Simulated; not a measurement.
Geometry optimisation.

Program: an electronic-structure code.

```
crystal:
  lattice:
    - [3.6669042769, 0.0, 0.0]
    - [-1.8334521384, 3.175632257, 0.0]
    - [0.0, 0.0, 11.7982888272]
  atoms:
    - { symbol: Ce, position: [0.0, 0.0, 0.0], spin: 1.0 }
    - { symbol: Ce, position: [0.0, 0.0, 0.5], spin: 1.0 }
    - { symbol: Ce, position: [0.3333333333, 0.6666666667, 0.25], spin: 1.0 }
    - { symbol: Ce, position: [0.6666666667, 0.3333333333, 0.75], spin: 1.0 }
basis:
  ecutwfc: 600
  ecutrho_ratio: 5
kpoints:
  mp_grid: { grid: [14, 14, 4] }
hamiltonian:
  xc: pbe
scf:
  occupations: { method: gaussian, width: 0.05 }
output:
  forces: true
  stress: true
  eigenvalues: true
  populations: true
magnetization:
  spin_polarized: true
relax:
  f_tol: 0.01
  max_steps: 60
  cell: { stress_tol: 0.15 }
```

Question: How does the optimisation go?

Answer: The optimisation met its thresholds at geometry 5, counting the start as the first. The energy fell by about 150 meV/atom from the first step to the last. All forces vanish by symmetry, so only the cell moves. The volume shrinks from 34.3 to 27.0 Å³ per atom (−21 %), overshooting to 26.1 at step 3, as the pressure goes from −4.3 GPa to about 0 GPa.

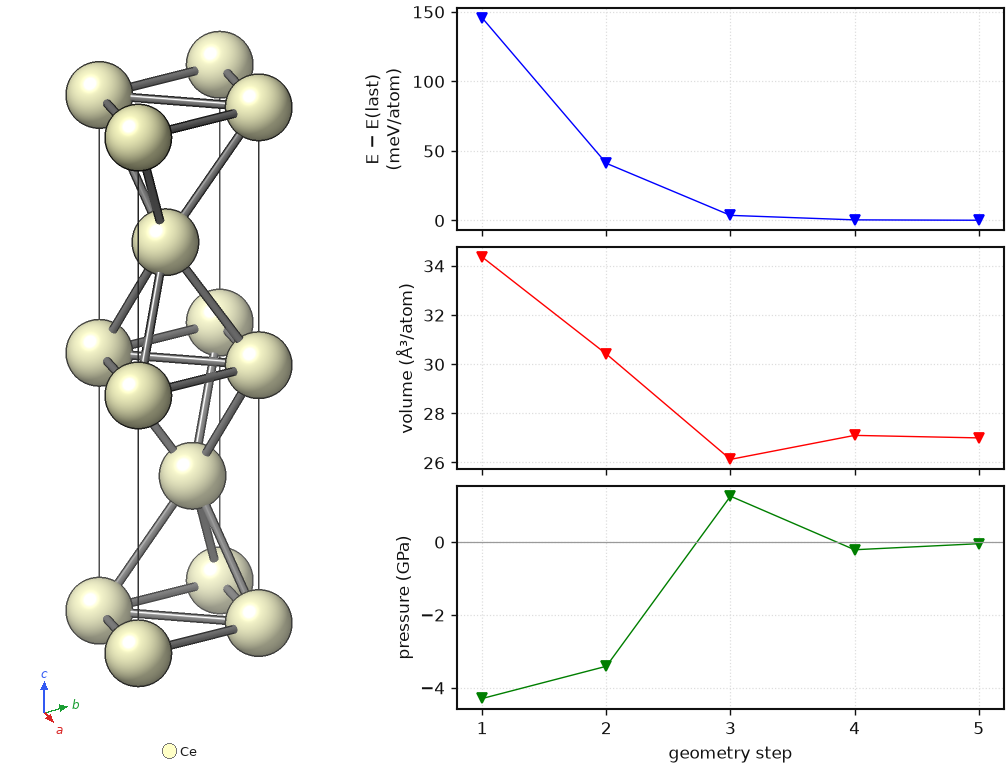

Beside the plot: the structure at the start.

History of the run, step by step. Atoms and cell relax. A closing SCF on a freshly chosen basis isn't drawn.

The electronic state followed here needn't be the lowest one.

Run time: the PBE cell relaxation behind this (4 atoms in its input) needed 3.2 min on 2 threads (processor not recorded). The program was a development build.
